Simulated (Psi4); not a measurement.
CH3ClFSi: single-point calculation

System: CH3ClFSi, multiplicity 2.
Method: MP2/def2-TZVP, UHF (Psi4 1.11).

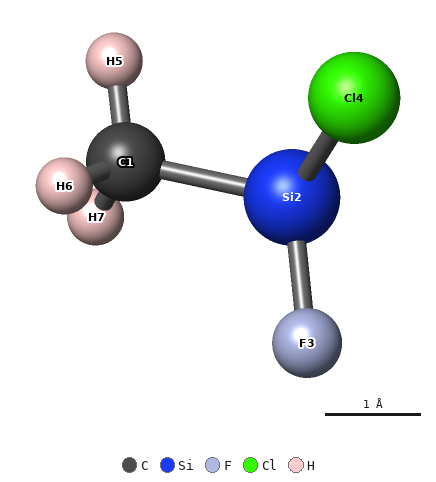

The input geometry (ball-and-stick view, seen at a tilt; atoms are numbered from 1 in the order of the input).

## The input (ch3clfsi.in)
```
memory 1600 mb

molecule {
  0 2
  C
  Si 1 r2
  F 2 r3 1 a3
  Cl 2 r4 3 a4 1 d4
  H 1 r5 2 a5 3 d5
  H 1 r6 5 a6 2 d6
  H 1 r7 5 a7 6 d7

  r2 = 1.833827
  r3 = 1.591301
  a3 = 110.25433
  r4 = 2.049106
  a4 = 105.19682
  d4 = 120.94346
  r5 = 1.091299
  a5 = 110.43796
  d5 = 177.36712
  r6 = 1.09136
  a6 = 108.62868
  d6 = 121.35095
  r7 = 1.092406
  a7 = 108.56094
  d7 = 117.97176
  symmetry c1
}

set reference uhf
set num_frozen_docc 12

energy('mp2/def2-TZVP')
```

Command:
```bash
psi4 ch3clfsi.in ch3clfsi.out -n 1
```

## Log
```
Psi4 1.11 release

    SCF Algorithm Type (re)set to DF.

   => Loading Basis Set <=

    Name: DEF2-TZVP
    Role: ORBITAL
    Keyword: BASIS

         ---------------------------------------------------------
                                   SCF
                              UHF Reference
                        1 Threads,   1525 MiB Core
         ---------------------------------------------------------

  ==> Geometry <==

    Molecular point group: c1
    Full point group: C1

    Geometry (in Angstrom), charge = 0, multiplicity = 2:

       Center              X                  Y                   Z               Mass
    ------------   -----------------  -----------------  -----------------  -----------------
         C            0.611543197084    -0.016151159523    -1.922766622015    12.000000000000
         SI           0.611543197084    -0.016151159523    -0.088939622015    27.976926534650
         F            0.611543197084    -1.509054342612     0.461949621411    18.998403162730
         CL          -1.084467259442     0.839778558180     0.679024080867    34.968852682000
         H            0.564568661851     1.005372004166    -2.303840534120     1.007825032230
         H           -0.247075492572    -0.570738110812    -2.305224343644     1.007825032230
         H            1.524705726667    -0.485035671197    -2.296440782367     1.007825032230

  Running in c1 symmetry.

  Rotational constants: A =      0.21657  B =      0.11469  C =      0.08120 [cm^-1]
  Rotational constants: A =   6492.72881  B =   3438.32526  C =   2434.41421 [MHz]
  Nuclear repulsion =  212.935595798741559

  Charge       = 0
  Multiplicity = 2
  Electrons    = 49
  Nalpha       = 25
  Nbeta        = 24

  ==> Algorithm <==

  SCF Algorithm Type is DF.
  DIIS enabled.
  MOM disabled.
  Fractional occupation disabled.
  Guess Type is SAD.
  Energy threshold   = 1.00e-08
  Density threshold  = 1.00e-08
  Integral threshold = 1.00e-12

  ==> Primary Basis <==

  Basis Set: DEF2-TZVP
    Blend: DEF2-TZVP
    Number of shells: 60
    Number of basis functions: 154
    Number of Cartesian functions: 174
    Spherical Harmonics?: true
    Max angular momentum: 3

   => Loading Basis Set <=

    Name: (DEF2-TZVP AUX)
    Role: JKFIT
    Keyword: DF_BASIS_SCF

  ==> Integral Setup <==

  DFHelper Memory: AOs need 0.085 GiB; user supplied 1.118 GiB.
  SCF_SUBTYPE=INCORE selected. In-core MEM_DF algorithm will be used.
  Using in-core AOs.

  ==> MemDFJK: Density-Fitted J/K Matrices <==

    J tasked:                   Yes
    K tasked:                   Yes
    wK tasked:                   No
    Memory [MiB]:              1144
    Algorithm:                 Core
    Schwarz Cutoff:           1E-12
    Mask sparsity (%):       3.3395
    Fitting Condition:        1E-10

   => Auxiliary Basis Set <=

  Basis Set: (DEF2-TZVP AUX)
    Blend: DEF2-UNIVERSAL-JKFIT
    Number of shells: 144
    Number of basis functions: 462
    Number of Cartesian functions: 552
    Spherical Harmonics?: true
    Max angular momentum: 4

  Minimum eigenvalue in the overlap matrix is 1.2518614822E-03.
  Reciprocal condition number of the overlap matrix is 1.7958406175E-04.
    Using symmetric orthogonalization.

  ==> Pre-Iterations <==

  SCF Guess: Superposition of Atomic Densities via on-the-fly atomic UHF (no occupation information).

   -------------------------
    Irrep   Nso     Nmo
   -------------------------
     A        154     154
   -------------------------
    Total     154     154
   -------------------------

  ==> Iterations <==

                           Total Energy        Delta E     RMS |[F,P]|

   @DF-UHF iter SAD:  -886.96570181808659   -8.86966e+02   0.00000e+00
   @DF-UHF iter   1:  -887.55088784897157   -5.85186e-01   3.19133e-03 ADIIS/DIIS
   @DF-UHF iter   2:  -887.64101547161454   -9.01276e-02   1.62257e-03 ADIIS/DIIS
   @DF-UHF iter   3:  -887.66318002444916   -2.21646e-02   3.02346e-04 ADIIS/DIIS
   @DF-UHF iter   4:  -887.66501304281383   -1.83302e-03   1.14459e-04 ADIIS/DIIS
   @DF-UHF iter   5:  -887.66531973221458   -3.06689e-04   2.92240e-05 DIIS
   @DF-UHF iter   6:  -887.66534234623725   -2.26140e-05   8.93702e-06 DIIS
   @DF-UHF iter   7:  -887.66534542682018   -3.08058e-06   3.65377e-06 DIIS
   @DF-UHF iter   8:  -887.66534611608324   -6.89263e-07   1.42263e-06 DIIS
   @DF-UHF iter   9:  -887.66534622314043   -1.07057e-07   5.32390e-07 DIIS
   @DF-UHF iter  10:  -887.66534623668406   -1.35436e-08   1.88331e-07 DIIS
   @DF-UHF iter  11:  -887.66534623823622   -1.55217e-09   7.50829e-08 DIIS
   @DF-UHF iter  12:  -887.66534623847610   -2.39879e-10   3.32306e-08 DIIS
   @DF-UHF iter  13:  -887.66534623852863   -5.25233e-11   1.35988e-08 DIIS
   @DF-UHF iter  14:  -887.66534623853818   -9.54969e-12   4.78951e-09 DIIS
  Energy and wave function converged.

  ==> Post-Iterations <==

   @Spin Contamination Metric:   3.635352292E-03
   @S^2 Expected:                7.500000000E-01
   @S^2 Observed:                7.536353523E-01
   @S   Expected:                5.000000000E-01
   @S   Observed:                5.000000000E-01

    Orbital Energies [Eh]
    ---------------------

    Alpha Occupied:

       1A   -104.830707     2A    -68.850511     3A    -26.294882
       4A    -11.233463     5A    -10.560716     6A     -8.028614
       7A     -8.026286     8A     -8.026017     9A     -6.194221
      10A     -4.305471    11A     -4.298124    12A     -4.296868
      13A     -1.600415    14A     -1.107364    15A     -0.981360
      16A     -0.766945    17A     -0.683013    18A     -0.678174
      19A     -0.623391    20A     -0.589884    21A     -0.579381
      22A     -0.517919    23A     -0.487685    24A     -0.473372
      25A     -0.350679

    Alpha Virtual:

      26A      0.130071    27A      0.136746    28A      0.161025
      29A      0.196554    30A      0.199795    31A      0.218309
      32A      0.282843    33A      0.292877    34A      0.301247
      35A      0.313622    36A      0.330428    37A      0.342813
      38A      0.358050    39A      0.398466    40A      0.424143
      41A      0.450790    42A      0.493177    43A      0.518160
      44A      0.544855    45A      0.560380    46A      0.601964
      47A      0.615222    48A      0.635204    49A      0.660624
      50A      0.677023    51A      0.739263    52A      0.743146
      53A      0.800348    54A      0.806207    55A      0.820889
      56A      0.853757    57A      0.881332    58A      0.907744
      59A      0.992531    60A      1.030651    61A      1.048622
      62A      1.116711    63A      1.134733    64A      1.157374
      65A      1.195126    66A      1.224382    67A      1.235812
      68A      1.250921    69A      1.330939    70A      1.340947
      71A      1.393532    72A      1.402779    73A      1.460431
      74A      1.498521    75A      1.539078    76A      1.556992
      77A      1.573474    78A      1.653809    79A      1.721195
      80A      1.780048    81A      1.839638    82A      1.847600
      83A      1.855165    84A      1.870296    85A      2.094730
      86A      2.122733    87A      2.152446    88A      2.196165
      89A      2.202938    90A      2.224403    91A      2.245835
      92A      2.287756    93A      2.320442    94A      2.339352
      95A      2.386635    96A      2.404862    97A      2.412617
      98A      2.475898    99A      2.555070   100A      2.562447
     101A      2.570270   102A      2.588608   103A      2.604968
     104A      2.632488   105A      2.654991   106A      2.683391
     107A      2.695512   108A      2.808457   109A      2.840708
     110A      2.853243   111A      2.866008   112A      2.928098
     113A      2.954150   114A      3.046756   115A      3.154790
     116A      3.233109   117A      3.450667   118A      3.457586
     119A      3.618195   120A      3.633837   121A      3.642249
     122A      3.664583   123A      3.764236   124A      3.824762
     125A      3.876080   126A      3.894688   127A      3.917005
     128A      4.180509   129A      4.498443   130A      4.581123
     131A      4.594853   132A      4.736912   133A      6.627525
     134A      6.839042   135A      6.965643   136A      7.392151
     137A      7.393083   138A      7.405533   139A      7.418941
     140A      7.450089   141A      7.487068   142A      7.714009
     143A      8.936667   144A      8.954660   145A      9.186285
     146A      9.220114   147A      9.369005   148A     11.499953
     149A     11.510127   150A     11.529016   151A     12.133939
     152A     23.269048   153A     25.677785   154A     58.747096

    Beta Occupied:

       1A   -104.829536     2A    -68.844026     3A    -26.291865
       4A    -11.230248     5A    -10.559528     6A     -8.025979
       7A     -8.025424     8A     -8.023973     9A     -6.184420
      10A     -4.294017    11A     -4.292991    12A     -4.284172
      13A     -1.592074    14A     -1.098371    15A     -0.970792
      16A     -0.750295    17A     -0.675794    18A     -0.664568
      19A     -0.600737    20A     -0.581156    21A     -0.573405
      22A     -0.500169    23A     -0.475814    24A     -0.467365

    Beta Virtual:

      25A      0.052256    26A      0.139099    27A      0.160459
      28A      0.178067    29A      0.201531    30A      0.204582
      31A      0.234951    32A      0.294338    33A      0.309239
      34A      0.316610    35A      0.326423    36A      0.335863
      37A      0.349046    38A      0.381916    39A      0.415722
      40A      0.436152    41A      0.479210    42A      0.502497
      43A      0.537737    44A      0.551266    45A      0.566852
      46A      0.608591    47A      0.625403    48A      0.646378
      49A      0.667124    50A      0.683631    51A      0.745052
      52A      0.751084    53A      0.811140    54A      0.820487
      55A      0.831122    56A      0.860361    57A      0.886334
      58A      0.911169    59A      1.001307    60A      1.036410
      61A      1.058832    62A      1.127786    63A      1.143293
      64A      1.167907    65A      1.205889    66A      1.239543
      67A      1.249631    68A      1.265456    69A      1.344429
      70A      1.359707    71A      1.401883    72A      1.429824
      73A      1.474698    74A      1.511237    75A      1.546563
      76A      1.583244    77A      1.590581    78A      1.661649
      79A      1.723281    80A      1.780717    81A      1.845001
      82A      1.851816    83A      1.860028    84A      1.880990
      85A      2.097814    86A      2.124307    87A      2.155828
      88A      2.198675    89A      2.205715    90A      2.226854
      91A      2.249054    92A      2.289921    93A      2.322162
      94A      2.342478    95A      2.389953    96A      2.406305
      97A      2.414688    98A      2.480388    99A      2.557943
     100A      2.564994   101A      2.572833   102A      2.590118
     103A      2.608140   104A      2.634331   105A      2.656525
     106A      2.687102   107A      2.698866   108A      2.812990
     109A      2.843738   110A      2.855525   111A      2.870712
     112A      2.930162   113A      2.957884   114A      3.050884
     115A      3.157760   116A      3.236754   117A      3.455243
     118A      3.461597   119A      3.623724   120A      3.637411
     121A      3.643797   122A      3.667818   123A      3.770066
     124A      3.827324   125A      3.879120   126A      3.897603
     127A      3.920053   128A      4.183232   129A      4.502424
     130A      4.583331   131A      4.595944   132A      4.738392
     133A      6.645973   134A      6.842587   135A      6.969555
     136A      7.393718   137A      7.394615   138A      7.407514
     139A      7.420697   140A      7.453037   141A      7.488984
     142A      7.716900   143A      8.940707   144A      8.958742
     145A      9.191575   146A      9.222976   147A      9.373398
     148A     11.504911   149A     11.512630   150A     11.530553
     151A     12.139984   152A     23.271510   153A     25.679373
     154A     58.748869

    Final Occupation by Irrep:
              A
    DOCC [    24 ]
    SOCC [     1 ]
    NA   [    25 ]
    NB   [    24 ]

  @DF-UHF Final Energy:  -887.66534623853818

   => Energetics <=

    Nuclear Repulsion Energy =            212.9355957987415593
    One-Electron Energy =               -1652.9797042574300576
    Two-Electron Energy =                 552.3787622201502927
    Total Energy =                       -887.6653462385381772

  UHF NO Occupations:
  HONO-2 :   23  A 1.9997162
  HONO-1 :   24  A 1.9987345
  HONO-0 :   25  A 1.0000000
  LUNO+0 :   26  A 0.0012655
  LUNO+1 :   27  A 0.0002838
  LUNO+2 :   28  A 0.0001042
  LUNO+3 :   29  A 0.0000430

Computation Completed

Properties will be evaluated at   0.000000,   0.000000,   0.000000 [a0]

Properties computed using the SCF density matrix

 Multipole Moments:

 ------------------------------------------------------------------------------------
     Multipole            Electronic (a.u.)      Nuclear  (a.u.)        Total (a.u.)
 ------------------------------------------------------------------------------------

 L = 1.  Multiply by 2.5417464519 to convert [e a0] to [Debye]
 Dipole X            :         -1.7488539            2.1561930            0.4073391
 Dipole Y            :         -0.3629485            0.6072095            0.2442610
 Dipole Z            :          6.7358914           -7.5330231           -0.7971317
 Magnitude           :                                                    0.9279049

 ------------------------------------------------------------------------------------

	total time  =          4 seconds =       0.07 minutes

  //>>>>>>>>>>>>>>>>>>>>>>>>>>>>>>>>>>>//
  //               DFMP2               //
  //<<<<<<<<<<<<<<<<<<<<<<<<<<<<<<<<<<<//

   => Loading Basis Set <=

    Name: (DEF2-TZVP AUX)
    Role: RIFIT
    Keyword: DF_BASIS_MP2

	 --------------------------------------------------------
	                          DF-MP2
	      2nd-Order Density-Fitted Moller-Plesset Theory
	              UMP2 Wavefunction,   1 Threads

	 --------------------------------------------------------

	 --------------------------------------------------------
	                 NBF =   154, NAUX =   423
	 --------------------------------------------------------
	   CLASS    FOCC     OCC    AOCC    AVIR     VIR    FVIR
	   ALPHA      12      25      13     129     129       0
	    BETA      12      24      12     130     130       0
	 --------------------------------------------------------

	-----------------------------------------------------------
	 ==================> DF-MP2 Energies <====================
	-----------------------------------------------------------
	 Reference Energy          =    -887.6653462385381772 [Eh]
	 Singles Energy            =      -0.0000000000000000 [Eh]
	 Same-Spin Energy          =      -0.1741077866710790 [Eh]
	 Opposite-Spin Energy      =      -0.5224844050447324 [Eh]
	 Correlation Energy        =      -0.6965921917158113 [Eh]
	 Total Energy              =    -888.3619384302539856 [Eh]
	-----------------------------------------------------------
	 ================> DF-SCS-MP2 Energies <==================
	-----------------------------------------------------------
	 SCS Same-Spin Scale       =       0.3333333333333333 [-]
	 SCS Opposite-Spin Scale   =       1.2000000000000000 [-]
	 SCS Same-Spin Energy      =      -0.0580359288903597 [Eh]
	 SCS Opposite-Spin Energy  =      -0.6269812860536789 [Eh]
	 SCS Correlation Energy    =      -0.6850172149440386 [Eh]
	 SCS Total Energy          =    -888.3503634534822595 [Eh]
	-----------------------------------------------------------

	total time  =          1 seconds =       0.02 minutes

    Psi4 run time: 0:00:05.23
```

## Results in brief

- outcome: converged
- total energy: −888.361938 hartree
- SCF energy: −887.665346 hartree
- MP2 energy: −888.361938 hartree
- correlation energy: −0.696592 hartree
- basis functions: 154
- ⟨S²⟩: 0.754
- hardware: 1 thread of Intel Xeon @ 2.50GHz (Skylake/Cascade Lake), 160 GiB of memory available, shared host
- wall time: 6.6 s
- peak memory: 0.29 GiB
